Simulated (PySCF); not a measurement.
# Ethane, 1,1-dichloro- (C₂H₄Cl₂): NMR shifts, electronic excitations and K edges in gas and solvents, part 2 of 2

PySCF 2.14.0. Atoms count from 0. The steps go on from the part before.

### 6 TDDFT and polarisability: PBE0/def2-SVPD in acetone

The job: settings as JSON, then the geometry in Å.

```
{"job": {"kind": "uv", "xc": "PBE0", "basis": "def2-SVPD", "solvent": "acetone", "nstates": 6, "ntriplets": 0}, "charge": 0, "multiplicity": 1}
C     -0.875412    -0.059188     0.038429
C      0.627139    -0.029957     0.139631
Cl     1.292804     1.378974    -0.728303
Cl     1.331820    -1.543511    -0.487962
H     -1.294739     0.870577     0.449279
H     -1.269790    -0.914805     0.605545
H     -1.182072    -0.155716    -1.012287
H      0.974871     0.060223     1.175719
```

Method: TDDFT PBE0/def2-SVPD, vertical, IEF-PCM acetone (non-equilibrium linear response), core orbitals frozen in the response.

What it wrote:

```text
coarse grid: 7904 points
cycle   1  E = -998.1661533036  dE =  2.450e-01  |g| = 3.507e-01  |ddm| = 3.394e+00
cycle   2  E = -998.1431945041  dE =  2.296e-02  |g| = 4.816e-01  |ddm| = 1.112e+00
cycle   3  E = -998.1981389347  dE = -5.494e-02  |g| = 4.513e-02  |ddm| = 6.470e-01
cycle   4  E = -998.1985986391  dE = -4.597e-04  |g| = 1.795e-02  |ddm| = 8.005e-02
cycle   5  E = -998.1986814338  dE = -8.279e-05  |g| = 3.225e-03  |ddm| = 2.757e-02
cycle   6  E = -998.1986841302  dE = -2.696e-06  |g| = 4.485e-04  |ddm| = 5.872e-03
final grid: 67400 points
cycle   7  E = -998.3008254713  dE = -1.372e-05  |g| = 5.095e-03  |ddm| = 4.101e-02
cycle   8  E = -998.3008223430  dE =  3.128e-06  |g| = 6.185e-03  |ddm| = 1.427e-02
cycle   9  E = -998.3008322223  dE = -9.879e-06  |g| = 7.843e-04  |ddm| = 8.333e-03
cycle  10  E = -998.3008323735  dE = -1.512e-07  |g| = 1.184e-04  |ddm| = 1.214e-03
cycle  11  E = -998.3008323768  dE = -3.284e-09  |g| = 2.489e-05  |ddm| = 2.060e-04
cycle  12  E = -998.3008323769  dE = -1.523e-10  |g| = 5.727e-06  |ddm| = 3.969e-05
converged SCF energy = -998.3008323769

Static polarisability (au): isotropic 72.758, principal 61.945 72.228 84.101

Singlet excitations
state   eV       nm        f      main configurations
  1   6.9628    178.1   0.00011   H->L 0.97
  2   7.1158    174.2   0.03024   H-1->L 0.95
  3   7.4609    166.2   0.00266   H-2->L 0.80, H->L+1 0.18
  4   7.7115    160.8   0.01123   H-3->L 0.72, H-1->L+1 0.26
  5   7.9384    156.2   0.00147   H->L+1 0.79, H-2->L 0.18
  6   8.0504    154.0   0.00133   H-1->L+1 0.71, H-3->L 0.27
```

Run time: 8 s. Hardware: 1 thread, shared host.

This run: HOMO -8.77 eV, LUMO -0.15 eV; lowest singlet 6.96 eV.

### 7 Ultraviolet spectrum: PBE0/def2-SVPD in water

The job, as its differences from that of step 6:

```diff
@@ -1,2 +1,2 @@
-{"job": {"kind": "uv", "xc": "PBE0", "basis": "def2-SVPD", "solvent": "acetone", "nstates": 6, "ntriplets": 0}, "charge": 0, "multiplicity": 1}
+{"job": {"kind": "uv", "xc": "PBE0", "basis": "def2-SVPD", "solvent": "water", "nstates": 6, "ntriplets": 0}, "charge": 0, "multiplicity": 1}
 C     -0.875412    -0.059188     0.038429
```

Level: TDDFT PBE0/def2-SVPD, vertical, IEF-PCM water (non-equilibrium linear response), core orbitals frozen in the response.

What it wrote:

```text
coarse grid: 7904 points
cycle   1  E = -998.1665790977  dE =  2.445e-01  |g| = 3.504e-01  |ddm| = 3.394e+00
cycle   2  E = -998.1440254486  dE =  2.255e-02  |g| = 4.795e-01  |ddm| = 1.109e+00
cycle   3  E = -998.1984930403  dE = -5.447e-02  |g| = 4.460e-02  |ddm| = 6.449e-01
cycle   4  E = -998.1989410083  dE = -4.480e-04  |g| = 1.790e-02  |ddm| = 7.912e-02
cycle   5  E = -998.1990233168  dE = -8.231e-05  |g| = 3.194e-03  |ddm| = 2.756e-02
cycle   6  E = -998.1990259570  dE = -2.640e-06  |g| = 4.464e-04  |ddm| = 5.819e-03
final grid: 67400 points
cycle   7  E = -998.3011663879  dE = -1.372e-05  |g| = 5.089e-03  |ddm| = 4.099e-02
cycle   8  E = -998.3011633254  dE =  3.063e-06  |g| = 6.160e-03  |ddm| = 1.426e-02
cycle   9  E = -998.3011731304  dE = -9.805e-06  |g| = 7.749e-04  |ddm| = 8.311e-03
cycle  10  E = -998.3011732778  dE = -1.474e-07  |g| = 1.174e-04  |ddm| = 1.200e-03
cycle  11  E = -998.3011732810  dE = -3.220e-09  |g| = 2.494e-05  |ddm| = 2.043e-04
cycle  12  E = -998.3011732812  dE = -1.517e-10  |g| = 5.714e-06  |ddm| = 3.963e-05
converged SCF energy = -998.3011732812

Static polarisability (au): isotropic 74.189, principal 63.469 73.525 85.572

Singlet excitations
state   eV       nm        f      main configurations
  1   6.9651    178.0   0.00011   H->L 0.97
  2   7.1227    174.1   0.02978   H-1->L 0.95
  3   7.4667    166.0   0.00270   H-2->L 0.80, H->L+1 0.18
  4   7.7184    160.6   0.01140   H-3->L 0.72, H-1->L+1 0.25
  5   7.9420    156.1   0.00152   H->L+1 0.79, H-2->L 0.18
  6   8.0579    153.9   0.00136   H-1->L+1 0.71, H-3->L 0.26
```

Wall time 8 s (1 thread, shared host).

In short: HOMO -8.77 eV, LUMO -0.15 eV; lowest singlet 6.97 eV.

### 8 K-edge absorption: BHandHLYP/def2-SVPD+aug-pcX-1+pcseg-1

The job, as its differences from that of step 7:

```diff
@@ -1,2 +1,2 @@
-{"job": {"kind": "uv", "xc": "PBE0", "basis": "def2-SVPD", "solvent": "water", "nstates": 6, "ntriplets": 0}, "charge": 0, "multiplicity": 1}
+{"job": {"kind": "xas", "xc": "BHandHLYP", "basis": {"default": "aug-pcX-1", "H": "pcseg-1", "Cl": "def2-SVPD"}}, "charge": 0, "multiplicity": 1}
 C     -0.875412    -0.059188     0.038429
```

Level: core-valence-separated TDA BHandHLYP/aug-pcX-1 H:pcseg-1 Cl:def2-SVPD, K edges, non-relativistic, gas phase.

What it wrote:

```text
coarse grid: 7904 points
cycle   1  E = -998.5512608225  dE =  3.445e-01  |g| = 4.284e-01  |ddm| = 3.174e+00
cycle   2  E = -998.5405638352  dE =  1.070e-02  |g| = 5.198e-01  |ddm| = 1.334e+00
cycle   3  E = -998.6032053062  dE = -6.264e-02  |g| = 3.133e-02  |ddm| = 5.582e-01
cycle   4  E = -998.6034418022  dE = -2.365e-04  |g| = 1.897e-02  |ddm| = 1.113e-01
cycle   5  E = -998.6035335988  dE = -9.180e-05  |g| = 2.474e-03  |ddm| = 2.364e-02
cycle   6  E = -998.6035357749  dE = -2.176e-06  |g| = 9.302e-04  |ddm| = 5.785e-03
final grid: 67400 points
cycle   7  E = -998.6769994336  dE = -2.638e-05  |g| = 2.925e-03  |ddm| = 2.358e-02
cycle   8  E = -998.6769995700  dE = -1.364e-07  |g| = 2.738e-03  |ddm| = 5.780e-03
cycle   9  E = -998.6770013792  dE = -1.809e-06  |g| = 3.361e-04  |ddm| = 3.151e-03
cycle  10  E = -998.6770014049  dE = -2.569e-08  |g| = 1.515e-04  |ddm| = 7.000e-04
cycle  11  E = -998.6770014106  dE = -5.669e-09  |g| = 1.820e-05  |ddm| = 1.888e-04
cycle  12  E = -998.6770014107  dE = -1.364e-10  |g| = 6.777e-06  |ddm| = 3.774e-05
converged SCF energy = -998.6770014107

C K edge
   eV          f      from atoms
  285.837   0.01581   C0
  286.297   0.00301   C0
  286.325   0.05720   C1
  286.373   0.07085   C1
  286.437   0.03880   C0
  286.760   0.01859   C0
  287.233   0.00938   C0
  287.524   0.00785   C0
  288.088   0.01776   C0
  288.623   0.00189   C0
  288.747   0.00496   C0
  288.817   0.02450   C1
```

Wall time 5.4 s (1 thread, shared host).

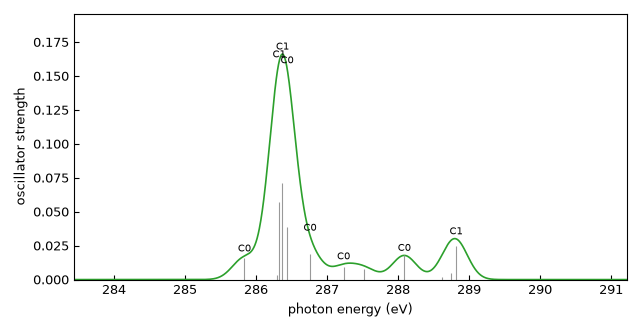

The C K edge. Lines are broadened to a width of 0.40 eV (Gaussian).

### 9 Side by side: NMR shifts

Shifts (ppm), means over like atoms, with basis size and wall time:

```csv
run,C1,C0,H7,H4,functions,time
PBE0/pcSseg-1 in acetone,85.7,34.6,6.03,1.96,102,7.6 s
PBE0/pcSseg-1 in water,85.9,34.7,6.06,1.97,102,6.2 s
```

The continuum's effect on the ground state:

| solvent | ε | polarisation energy (Eh) | μ (D) |
| --- | --- | --- | --- |
| acetone | 20.49 | -0.0058 | 2.79 |
| water | 78.36 | -0.0062 | 2.83 |

### 10 Comparing the runs: electronic excitations

Excitations and ground-state properties, with basis size and wall time:

| run | lowest singlet (eV) | brightest (eV) | f | gap (eV) | α (Å³) | μ (D) | functions | time |
| --- | --- | --- | --- | --- | --- | --- | --- | --- |
| PBE0/def2-SVPD | 6.94 | 7.03 | 0.022 | 8.57 | 8.11 | 2.14 | 126 | 9.1 s |
| PBE0/def2-SVPD in acetone | 6.96 | 7.12 | 0.030 | 8.62 | 10.78 | 2.85 | 126 | 8 s |
| PBE0/def2-SVPD in water | 6.97 | 7.12 | 0.030 | 8.63 | 10.99 | 2.90 | 126 | 8 s |

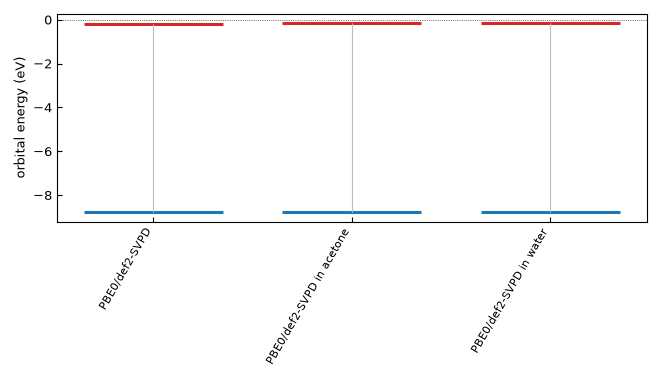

HOMO (blue) and LUMO (red) run by run.

The continuum's effect on the ground state:

```csv
solvent,ε,polarisation energy (Eh),μ (D)
acetone,20.49,-0.0063,2.85
water,78.36,-0.0068,2.90
```

### 11 Outcome

This closing draws on all 2 parts.

| quantity | value |
| --- | --- |
| point group | Cs |
| rotational constants (main isotopes) | 6.48, 3.18, 2.26 GHz |
| ¹³C shifts against TMS (PBE0/pcSseg-1, acetone) | 85.7, 34.6 ppm |
| ¹H shifts against TMS (PBE0/pcSseg-1, acetone, means over atoms taken as alike) | 6.03, 1.96 ppm |
| shieldings of Cl (PBE0/pcSseg-1, acetone, a mean where the table joins atoms) | Cl2 676.2 ppm |
| lowest singlet (PBE0/def2-SVPD) | 6.94 eV (179 nm), f = 0.000 |
| brightest single state of those computed | state 2, 7.03 eV, f = 0.022 |
| C K edge | first line 285.84 eV, strongest 286.37 eV (f = 0.071) |
| range of the shift of C1 | 85.7 to 85.9 ppm |
| range of the lowest singlet | 6.94 to 6.97 eV |

**Reading.** Over 3 steps the energy fell by 0.013 eV; of the close pairs, C0–H5 changed most, 1.088 to 1.100 Å. C1 stands next to heavy halogen, whose spin-orbit shielding this run leaves out, so the computed shift lies too far downfield, most of all for carbon beside Br or I. The first singlet state (HOMO−1→LUMO 0.96) lies at 6.94 eV and is dark; of the 6 states computed, the strongest absorption comes from state 2 at 7.03 eV. The dipole moment, 2.14 D, compares with 2.06 D measured. The polarisability is 1 % below the measured 8.16 Å³. At the C edge the strongest single line lifts a 1s electron of C1 into several orbitals, led by LUMO+5 (weight 0.33), 0.5 eV above the first line. Absolute edge energies from this method are off by several eV; spacings are better. The continuum holds electrostatics alone: no hydrogen bonds to the solvent, and the gas-phase geometry is kept. The lowest singlet runs from 6.94 eV (PBE0/def2-SVPD) to 6.97 eV (PBE0/def2-SVPD in water), while the orbital gap spans 8.57 to 8.63 eV. The lowest state need not be the same one in every run.
